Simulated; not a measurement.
# What Be2Al (built on the sites of a database entry of Be2B) distorts into, part 2 of 3

Which phase does Be2Al (built on the sites of a database entry of Be2B) fall into along its unstable mode, and how much energy does it gain?

DFT PBEsol, scalar-relativistic, plane waves, PAW.

So far, highest frequency on the path or at a solved wavevector (cm⁻¹): step 2 (the dispersion) 486. Also lowest frequency on the path (cm⁻¹): step 2 -206.

The structure was built from a prototype and need not be the compound's stable phase.

### 6. Relaxation from the frozen mode

Starting from the lowest point found, all atoms and the cell are let go, so that strain and other modes of the same symmetry can join in.

input.yaml reads:

```yaml
crystal:
  lattice:
    - [0.0, -2.72517104, -2.72517104]
    - [0.0, 2.72517104, -2.72517104]
    - [5.45034208, 0.0, 0.0]
  atoms:
    - { symbol: Be, position: [-0.0403644389, 0.5403644389, 0.75] }
    - { symbol: Be, position: [0.5403644389, -0.0403644389, 0.25] }
    - { symbol: Be, position: [-0.0403644389, 0.5403644389, 0.25] }
    - { symbol: Be, position: [0.5403644389, -0.0403644389, 0.75] }
    - { symbol: Al, position: [0.468621253, 0.468621253, 0.5] }
    - { symbol: Al, position: [0.031378747, 0.031378747, 0.0] }
kpoints:
  mp_grid: { grid: [8, 8, 6] }
hamiltonian:
  xc: pbesol
scf:
  occupations: { method: methfessel_paxton, width: 0.15 }
output:
  forces: true
  stress: true
  eigenvalues: true
relax:
  adjacent_minimum: "off"
  f_tol: 0.002
  max_steps: 120
  cell: { stress_tol: 0.03 }
```

Launch:

```sh
dft run input.yaml --threads 4 --pin off --max-ram 7168MiB --backend cpu --events-out ev --progress --plain --runs-dir out
```

Numbers of over 12 decimals in the logs are rounded to 6 here.

What it wrote:

```text
[...]
Crystal: 6 atoms, lattice volume = 80.955 Å³
Basis set: ecut = 420 eV, 1539 PW (Γ), exchange–correlation on 54×54×80 points (8 copies of the dense FFT grid, shifted against one another)
Bands: 13, of which v1, the nominal top of the filled ones, is band 7 counted from 1 (6 counted from 0)
Symmetry: 8 space group operations
[...]
k-points: 84 of 384
[...]
SCF iter   1: F=—  HF=-1407.024477 eV  |F-HF|=—  |Δ(HF+E_count)|=         —  Δρ=2.68e-3  dr2=8.62e-3  ethr=1.77e-3  ⟨swp⟩=6.5  Hψ=7985  notcnv=0
[...]
SCF iter   6: F=-1407.022454 eV  HF=-1407.022454 eV  |F-HF|=7.11e-9  |Δ(HF+E_count)|=   1.02e-8  S|Δr|=    0.00e0  Δρ=2.46e-6  dr2=1.05e-8  ethr=7.14e-10  ⟨swp⟩=7.5  Hψ=5572  notcnv=0
SCF 1 converged in 6 iterations: F = -1407.022454 eV  dr2 = 1.05e-8
[...]
relax step   1: F+E_penalty+E_count = -1407.02245445 eV  Δ(F+E_penalty+E_count) = +0.000e0 eV  max|allowed force component| = 4.550e-1 eV/Å  Δτ_max = 0.0000 Å  P = -0.197 GPa  Ω = 80.955 Å³  (6 SCF iters, dr2 threshold 1.00e-7 eV, accepted)
Crystal: 6 atoms, lattice volume = 79.524 Å³
Basis set: ecut = 420 eV, 1545 PW (Γ), exchange–correlation on 54×54×80 points (8 copies of the dense FFT grid, shifted against one another)
[...]
iter 1 solved again at ethr=1.03e-4 eV; its pass at ethr=3.10e-3 eV (dr2=1.45e-2 eV) is discarded
[...]
SCF iter   5: F=-1407.287399 eV  HF=-1407.287399 eV  |F-HF|=1.54e-9  |Δ(HF+E_count)|=   1.17e-7  S|Δr|=    0.00e0  Δρ=7.96e-6  dr2=8.78e-8  ethr=4.29e-9  ⟨swp⟩=4.0  Hψ=3030  notcnv=0
SCF 2 converged in 5 iterations: F = -1407.287399 eV  dr2 = 8.78e-8
[...]
relax step   2: F+E_penalty+E_count = -1407.28739888 eV  Δ(F+E_penalty+E_count) = -2.649e-1 eV  max|allowed force component| = 5.808e-1 eV/Å  Δτ_max = 0.0895 Å  P = -0.200 GPa  Ω = 79.524 Å³  energy of the carried Pulay correction = +2.838e-4 eV  (5 SCF iters, dr2 threshold 6.00e-7 eV, accepted)
Crystal: 6 atoms, lattice volume = 77.082 Å³
Basis set: ecut = 420 eV, 1525 PW (Γ), exchange–correlation on 54×54×80 points (8 copies of the dense FFT grid, shifted against one another)
[...]
SCF iter   5: F=-1407.689739 eV  HF=-1407.689739 eV  |F-HF|=7.34e-9  |Δ(HF+E_count)|=   1.45e-7  S|Δr|=    0.00e0  Δρ=1.05e-5  dr2=1.28e-7  ethr=4.29e-9  ⟨swp⟩=5.6  Hψ=5607  notcnv=0
SCF 3 converged in 5 iterations: F = -1407.689739 eV  dr2 = 1.28e-7
[...]
relax step   3: F+E_penalty+E_count = -1407.68973915 eV  Δ(F+E_penalty+E_count) = -4.023e-1 eV  max|allowed force component| = 8.036e-1 eV/Å  Δτ_max = 0.1346 Å  P = -0.328 GPa  Ω = 77.082 Å³  energy of the carried Pulay correction = +7.801e-4 eV  (5 SCF iters, dr2 threshold 6.00e-7 eV, accepted)
[... from here on, the SCF cycles and remarks between the steps are left out ...]
relax step   4: F+E_penalty+E_count = -1408.03130682 eV  Δ(F+E_penalty+E_count) = -3.416e-1 eV  max|allowed force component| = 4.418e-1 eV/Å  Δτ_max = 0.1927 Å  P = -0.577 GPa  Ω = 74.133 Å³  energy of the carried Pulay correction = +1.400e-3 eV  (5 SCF iters, dr2 threshold 6.00e-7 eV, accepted)
relax step   5: F+E_penalty+E_count = -1407.96661532 eV  Δ(F+E_penalty+E_count) = +6.469e-2 eV  max|allowed force component| = 6.888e-1 eV/Å  Δτ_max = 0.1922 Å  P = +2.538 GPa  Ω = 71.158 Å³  energy of the carried Pulay correction = +2.051e-3 eV  (6 SCF iters, dr2 threshold 6.00e-7 eV, rejected (line search))
relax step   6: F+E_penalty+E_count = -1408.08247614 eV  Δ(F+E_penalty+E_count) = -5.117e-2 eV  max|allowed force component| = 1.657e-1 eV/Å  Δτ_max = 0.0896 Å  P = +0.013 GPa  Ω = 72.226 Å³  energy of the carried Pulay correction = +1.814e-3 eV  (8 SCF iters, accepted)
relax step   7: F+E_penalty+E_count = -1408.10868118 eV  Δ(F+E_penalty+E_count) = -2.621e-2 eV  max|allowed force component| = 6.292e-2 eV/Å  Δτ_max = 0.0572 Å  P = +0.078 GPa  Ω = 71.373 Å³  energy of the carried Pulay correction = +2.003e-3 eV  (5 SCF iters, dr2 threshold 6.00e-7 eV, accepted)
relax step   8: F+E_penalty+E_count = -1408.16523757 eV  Δ(F+E_penalty+E_count) = -5.656e-2 eV  max|allowed force component| = 2.279e-1 eV/Å  Δτ_max = 0.0843 Å  P = +0.174 GPa  Ω = 69.991 Å³  energy of the carried Pulay correction = +2.313e-3 eV  (5 SCF iters, dr2 threshold 6.00e-7 eV, accepted)
relax step   9: F+E_penalty+E_count = -1408.36751584 eV  Δ(F+E_penalty+E_count) = -2.023e-1 eV  max|allowed force component| = 5.635e-1 eV/Å  Δτ_max = 0.1070 Å  P = +0.311 GPa  Ω = 67.920 Å³  energy of the carried Pulay correction = +2.788e-3 eV  (5 SCF iters, dr2 threshold 6.00e-7 eV, accepted)
relax step  10: F+E_penalty+E_count = -1408.65020945 eV  Δ(F+E_penalty+E_count) = -2.827e-1 eV  max|allowed force component| = 8.453e-1 eV/Å  Δτ_max = 0.1124 Å  P = +1.119 GPa  Ω = 65.714 Å³  energy of the carried Pulay correction = +3.309e-3 eV  (5 SCF iters, dr2 threshold 6.00e-7 eV, accepted)
relax step  11: F+E_penalty+E_count = -1408.91270735 eV  Δ(F+E_penalty+E_count) = -2.625e-1 eV  max|allowed force component| = 9.175e-1 eV/Å  Δτ_max = 0.1121 Å  P = +3.521 GPa  Ω = 63.527 Å³  energy of the carried Pulay correction = +3.842e-3 eV  (5 SCF iters, dr2 threshold 6.00e-7 eV, accepted)
relax step  12: F+E_penalty+E_count = -1409.05175851 eV  Δ(F+E_penalty+E_count) = -1.391e-1 eV  max|allowed force component| = 5.125e-2 eV/Å  Δτ_max = 0.2000 Å  P = +0.200 GPa  Ω = 65.158 Å³  energy of the carried Pulay correction = +3.443e-3 eV  (5 SCF iters, dr2 threshold 6.00e-7 eV, accepted)
relax step  13: F+E_penalty+E_count = -1409.05920610 eV  Δ(F+E_penalty+E_count) = -7.448e-3 eV  max|allowed force component| = 1.087e-2 eV/Å  Δτ_max = 0.0117 Å  P = -0.020 GPa  Ω = 65.253 Å³  energy of the carried Pulay correction = +3.420e-3 eV  (4 SCF iters, dr2 threshold 6.00e-7 eV, accepted)
relax step  14: F+E_penalty+E_count = -1409.06340089 eV  Δ(F+E_penalty+E_count) = -4.195e-3 eV  max|allowed force component| = 2.760e-3 eV/Å  Δτ_max = 0.0011 Å  P = -0.036 GPa  Ω = 65.254 Å³  energy of the carried Pulay correction = +3.420e-3 eV  (3 SCF iters, dr2 threshold 6.00e-7 eV, accepted)
relax step  15: F+E_penalty+E_count = -1409.06344223 eV  Δ(F+E_penalty+E_count) = -4.134e-5 eV  max|allowed force component| = 1.044e-3 eV/Å  Δτ_max = 0.0002 Å  P = -0.021 GPa  Ω = 65.233 Å³  energy of the carried Pulay correction = +3.425e-3 eV  (3 SCF iters, dr2 threshold 5.39e-8 eV, accepted)
relax step  16: F+E_penalty+E_count = -1409.06344852 eV  Δ(F+E_penalty+E_count) = -6.293e-6 eV  max|allowed force component| = 4.580e-4 eV/Å  Δτ_max = 0.0001 Å  P = +0.006 GPa  Ω = 65.213 Å³  energy of the carried Pulay correction = +3.430e-3 eV  (3 SCF iters, dr2 threshold 2.89e-9 eV, accepted)
relax step  17: F+E_penalty+E_count = -1409.07178798 eV  Δ(F+E_penalty+E_count) = -8.339e-3 eV  max|allowed force component| = 2.861e-3 eV/Å  Δτ_max = 0.0000 Å  P = +0.123 GPa  Ω = 65.213 Å³  stress off target by 3.54e-1 GPa  SCF on the basis re-selected at this cell (its energy is not comparable with the rows above)  (5 SCF iters)
relax step  18: F+E_penalty+E_count = -1409.07186228 eV  Δ(F+E_penalty+E_count) = -7.430e-5 eV  max|allowed force component| = 2.104e-4 eV/Å  Δτ_max = 0.0003 Å  P = +0.001 GPa  Ω = 65.287 Å³  energy of the carried Pulay correction = -1.943e-5 eV  (3 SCF iters, dr2 threshold 3.14e-7 eV, accepted)
[...]
SCF iter   4: F=-1409.071879 eV  HF=-1409.071879 eV  |F-HF|=6.82e-13  |Δ(HF+E_count)|=  9.39e-11  S|Δr|=    0.00e0  Δρ=1.22e-7  dr2=5.01e-12  ethr=1.00e-12  ⟨swp⟩=3.4  Hψ=4480  notcnv=0
SCF 19 converged in 4 iterations: F = -1409.071879 eV  dr2 = 5.01e-12
relax step  19: F+E_penalty+E_count = -1409.07187929 eV  Δ(F+E_penalty+E_count) = -1.701e-5 eV  max|allowed force component| = 2.155e-4 eV/Å  Δτ_max = 0.0000 Å  P = +0.001 GPa  Ω = 65.287 Å³  stress off target by 4.42e-3 GPa  SCF on the basis re-selected at this cell (its energy is not comparable with the rows above)  (4 SCF iters)
[...]
SCF converged after 4 iterations
[...]
Free energy (F): -1409.071879 eV
[...]
Internal energy: -1409.069648 eV  (E = F + TS)
E sigma→0 (E₀):  -1409.071321 eV
Entropy (-TS):   -0.002231 eV (-0.372 meV/atom)
Fermi energy:    7.748428 eV
[...]
--- Forces (eV/Å), atoms counted from 1 ---
  atom   1  Be     0.00000000     0.00021552    -0.00000000
  atom   2  Be     0.00000000    -0.00021552     0.00000000
  atom   3  Be     0.00000000     0.00021552    -0.00000000
  atom   4  Be     0.00000000    -0.00021552     0.00000000
  atom   5  Al     0.00000000     0.00000000     0.00000546
  atom   6  Al     0.00000000     0.00000000    -0.00000546
  max |Σ_I F_I| component: 2.71e-20 eV/Å
--- Stress (GPa, compression-positive) ---
       -0.001933       0.000000       0.000000
        0.000000       0.001004       0.000000
        0.000000       0.000000       0.004422
  P = ⅓ Tr σ = 0.0012 GPa (0.012 kbar)
--- Band table (eV; the first three rows and the last of 84) ---
  k-point 0: bands = [... 3 lower, 7.5133, 7.5134, 8.4824, 8.4827, 10.2979, 10.2981, 11.6802, 11.9594, ... 2 higher]
  k-point 1: bands = [... 3 lower, 7.6310, 7.6311, 8.6026, 8.6029, 9.9563, 9.9565, 10.2166, 11.3622, ... 2 higher]
  k-point 2: bands = [... 3 lower, 7.9787, 7.9788, 8.1968, 8.9622, 8.9624, 9.2456, 9.2457, 10.3755, ... 2 higher]
  k-point 83: bands = [... 3 lower, 1.3439, 5.5889, 5.5889, 8.3016, 8.3016, 9.3983, 9.3983, 10.5609, ... 2 higher]
--- Relaxed structure (17 steps of the walk, 16 accepted, 2 SCFs on fresh bases) ---
  F+E_penalty+E_count = -1409.07187929 eV   max|allowed force component| = 2.155e-4 eV/Å   (the final SCF, on the basis selected at the relaxed cell)
  cell:  # Å, volume = 65.2867 Å³
    - [0.0, -3.203377, -1.849452]
    - [0.0, 3.203377, -1.849452]
    - [5.509901, 0.0, 0.0]
  atoms:
    - { symbol: Be, position: [-0.083331, 0.583331, 0.750000] }
    - { symbol: Be, position: [0.583331, -0.083331, 0.25] }
    - { symbol: Be, position: [-0.083331, 0.583331, 0.25] }
    - { symbol: Be, position: [0.583331, -0.083331, 0.750000] }
    - { symbol: Al, position: [0.250000, 0.250000, 0.5] }
    - { symbol: Al, position: [0.250000, 0.250000, 0] }
```

Run time: 31 s. Hardware: 4 threads of Arm Neoverse V1, shared host; peak memory 0.42 GiB.

The steps of the relaxation:

| step | energy less that of the first step (eV) | largest force component (eV/Å) | pressure (GPa) | volume (Å³) |
| --- | --- | --- | --- | --- |
| 1 | 0.0000 | 0.4550 | -0.20 | 80.95 |
| 2 | -0.2649 | 0.5808 | -0.20 | 79.52 |
| 3 | -0.6673 | 0.8036 | -0.33 | 77.08 |
| 4 | -1.0089 | 0.4418 | -0.58 | 74.13 |
| 5 | -0.9442 | 0.6888 | 2.54 | 71.16 |
| 6 | -1.0600 | 0.1657 | 0.01 | 72.23 |
| 7 | -1.0862 | 0.0629 | 0.08 | 71.37 |
| 8 | -1.1428 | 0.2279 | 0.17 | 69.99 |
| 9 | -1.3451 | 0.5635 | 0.31 | 67.92 |
| 10 | -1.6278 | 0.8453 | 1.12 | 65.71 |
| 11 | -1.8903 | 0.9175 | 3.52 | 63.53 |
| 12 | -2.0293 | 0.0512 | 0.20 | 65.16 |
| 13 | -2.0368 | 0.0109 | -0.02 | 65.25 |
| 14 | -2.0409 | 0.0028 | -0.04 | 65.25 |
| 15 | -2.0410 | 0.0010 | -0.02 | 65.23 |
| 16 | -2.0410 | 0.0005 | 0.01 | 65.21 |
| 17* | -2.0493 | 0.0029 | 0.12 | 65.21 |
| 18 | -2.0494 | 0.0002 | 0.00 | 65.29 |
| 19* | -2.0494 | 0.0002 | 0.00 | 65.29 |

Relaxation steps marked * repeat the geometry before them on a plane-wave basis chosen anew for their cell, so energy and pressure can jump there. Relaxation step 5 was tried and not accepted.

Forces are held to the 8 operations that the run works with; a distortion that breaks them can't arise in this run.

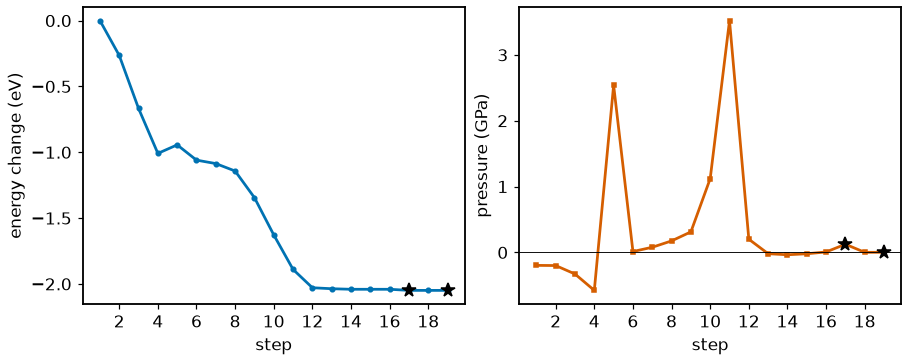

Energy and pressure along the relaxation. Stars mark steps on a basis chosen anew.

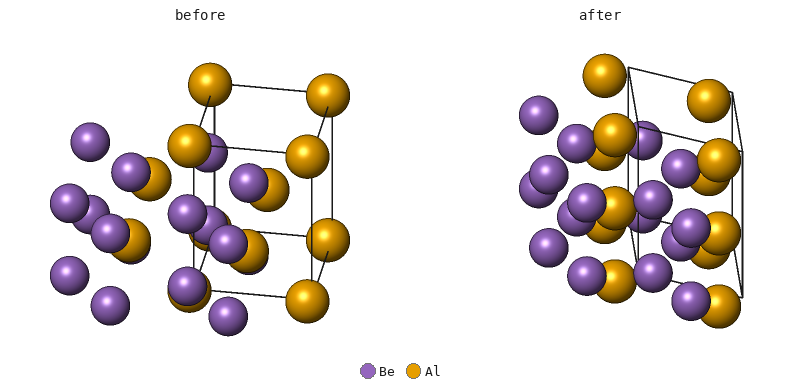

Before and after, at one scale.

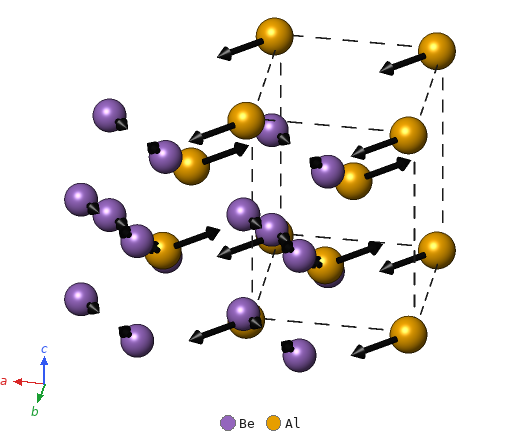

Displacements in the relaxation, exaggerated, measured against the changing cell; the longest in the cell stands for 0.81 Å. 2×2×1 cells are drawn. Some periodic images of atoms are drawn too.

| cell as run | before | after | change |
| --- | --- | --- | --- |
| a (Å) | 3.854 | 3.699 | -4.0 % |
| b (Å) | 3.854 | 3.699 | -4.0 % |
| c (Å) | 5.450 | 5.510 | +1.1 % |
| γ (°) | 90.00 | 120.00 | +33.3 % |
| volume (Å³/atom) | 13.49 | 10.88 | -19.4 % |

The atoms that moved most (Å, as changes of fractional coordinates times the final cell):

| atom | dx | dy | dz | length |
| --- | --- | --- | --- | --- |
| Al6 | 0.000 | 0.000 | -0.809 | 0.809 |
| Al5 | 0.000 | 0.000 | 0.809 | 0.809 |
| Be2 | 0.000 | -0.275 | 0.000 | 0.275 |
| Be1 | 0.000 | 0.275 | 0.000 | 0.275 |
| Be4 | 0.000 | -0.275 | 0.000 | 0.275 |
| Be3 | 0.000 | 0.275 | 0.000 | 0.275 |

The relaxed structure:

```
Be Al
1.0
     0.00000   -3.20338   -1.84945
     0.00000    3.20338   -1.84945
     5.50990    0.00000    0.00000
Be Al
4 2
Direct
  0.91667 0.58333 0.75000
  0.58333 0.91667 0.25000
  0.91667 0.58333 0.25000
  0.58333 0.91667 0.75000
  0.25000 0.25000 0.50000
  0.25000 0.25000 0.00000
```

Numbers from this step:

```yaml
pressure: 0.001164 GPa
volume_per_atom: 10.88 Å³
```

The distorted start has space group Cmcm; the relaxation ends in P6/mmm.

### 7. The new phase in its own primitive cell

The relaxed structure is symmetrised, reduced to its primitive cell and relaxed tightly, as its phonons need.

System of this step: Be2Al (built on the sites of a database entry of Be2B). The structure is hexagonal, space group P6/mmm (No. 191). Conventional cell: a = 3.699 Å, b = 3.699 Å, c = 2.755 Å, α = 90.00°, β = 90.00°, γ = 120.00°. Be has 3 Be at 2.14 Å and 6 Al at 2.54 Å nearest. Nearest to Al lie 12 Be at 2.54 Å and 2 Al at 2.75 Å. Farther neighbours are not listed.

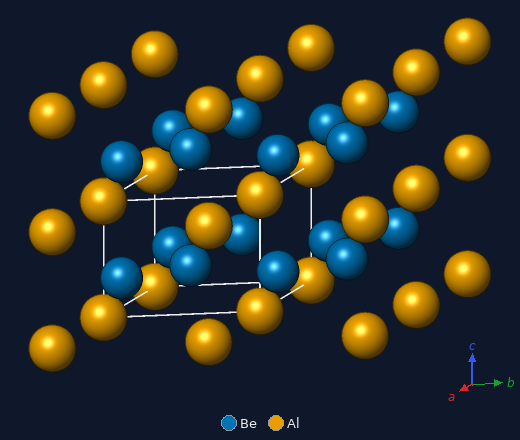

The cell of this step (beryllium blue, aluminium orange). 2×2×2 cells are drawn. Some periodic images of atoms are drawn too.

input.yaml, the sections that differ from step 6:

```yaml
crystal:
  lattice:
    - [3.6989178988, 0.0, 0.0]
    - [-1.8494589494, 3.2033568669, 0.0]
    - [0.0, 0.0, 2.7549504402]
  atoms:
    - { symbol: Be, position: [0.3333333333, 0.6666666667, 0.5] }
    - { symbol: Be, position: [0.6666666667, 0.3333333333, 0.5] }
    - { symbol: Al, position: [0.0, 0.0, 0.0] }
kpoints:
  mp_grid: { grid: [12, 12, 14] }
relax:
  adjacent_minimum: "off"
  f_tol: 0.001
  max_steps: 60
  cell: { stress_tol: 0.01 }
# hamiltonian, scf, output: as in step 6
```

What it wrote:

```text
[...]
Crystal: 3 atoms, lattice volume = 32.643 Å³
Basis set: ecut = 420 eV, 657 PW (Γ), exchange–correlation on 50×50×40 points (8 copies of the dense FFT grid, shifted against one another)
Bands: 8, of which v1, the nominal top of the filled ones, is band 4 counted from 1 (3 counted from 0)
Symmetry: 24 space group operations
[...]
k-points: 152 of 2016
[...]
--- Band table (eV; the first three rows and the last of 152) ---
[...]
--- Relaxed structure (3 steps of the walk, 3 accepted, 1 SCFs on fresh bases) ---
[...]
cell:  # Å, volume = 32.6685 Å³
    - [3.692762, 0.0, 0.0]
    - [-1.846381, 3.198025, 0.0]
    - [0.0, 0.0, 2.766279]
  atoms:
    - { symbol: Be, position: [0.333333, 0.666667, 0.500000] }
    - { symbol: Be, position: [0.666667, 0.333333, 0.500000] }
    - { symbol: Al, position: [0, 0, 0.0] }
[key lines of the parts left out:]
SCF converged after 4 iterations
Free energy (F): -704.536673 eV
Fermi energy:    7.815557 eV
P = ⅓ Tr σ = -0.0036 GPa (-0.036 kbar)
```

The job ended after 3.3 s (4 threads; peak memory 0.35 GiB; 11 s of CPU time).

Relaxation path:

| step | energy less that of the first step (eV) | largest force component (eV/Å) | pressure (GPa) | volume (Å³) |
| --- | --- | --- | --- | --- |
| 1 | 0.0000 | 0.0000 | -0.05 | 32.64 |
| 2 | -0.0004 | 0.0000 | 0.00 | 32.68 |
| 3 | -0.0005 | 0.0000 | 0.00 | 32.67 |
| 4* | -0.0005 | 0.0000 | 0.00 | 32.67 |

Relaxation steps marked * repeat the geometry before them on a plane-wave basis chosen anew for their cell, so energy and pressure can jump there.

The run keeps the 24 symmetry operations that it works with, so distortions that break them were not tested.

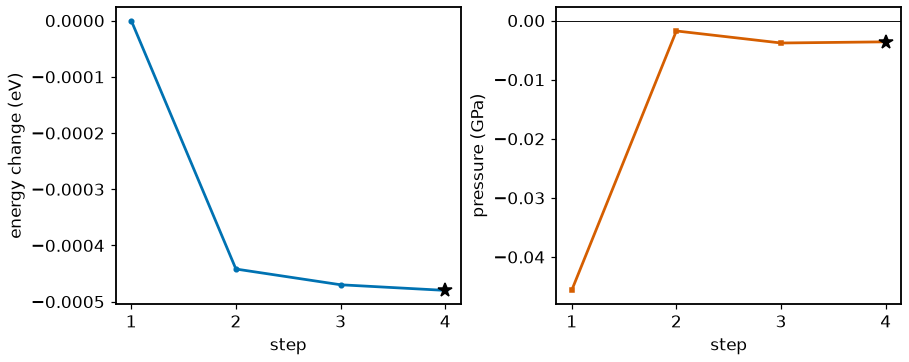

Energy and pressure along the relaxation. Stars mark steps on a basis chosen anew.

| conventional cell, symmetrised | before | after | change |
| --- | --- | --- | --- |
| a (Å) | 3.699 | 3.693 | -0.2 % |
| b (Å) | 3.699 | 3.693 | -0.2 % |
| c (Å) | 2.755 | 2.766 | +0.4 % |
| volume (Å³/atom) | 10.88 | 10.89 | +0.1 % |

Final coordinates:

```cif
data_structure
_symmetry_space_group_name_H-M 'P 1'
_symmetry_Int_Tables_number 1
_cell_length_a 3.6928
_cell_length_b 3.6928
_cell_length_c 2.7663
_cell_angle_alpha 90.000
_cell_angle_beta 90.000
_cell_angle_gamma 120.000
_cell_volume 32.67
loop_
_atom_site_label
_atom_site_type_symbol
_atom_site_fract_x
_atom_site_fract_y
_atom_site_fract_z
_atom_site_occupancy
Be1 Be 0.33333 0.66667 0.50000 1
Be2 Be 0.66667 0.33333 0.50000 1
Al3 Al 0.00000 0.00000 0.00000 1
```

Numbers from this step:

```
pressure        : -0.003600 GPa
volume per atom : 10.89 Å³
```

The forces vanish by symmetry and the pressure is -0.004 GPa, within the tolerances set. The cell now holds 10.89 Å³/atom.

(Part 2 of 3 ends here.)

[Logs are printed without paths, hosts, clocks, repeated set-up lines and the standing remarks that a program may print on its own settings, such as how far it seeks lower states.]

[Hosts, paths, dates, database ids (printed as entryN), source tags and the programs' standing remarks are cut or masked in the printed files.]
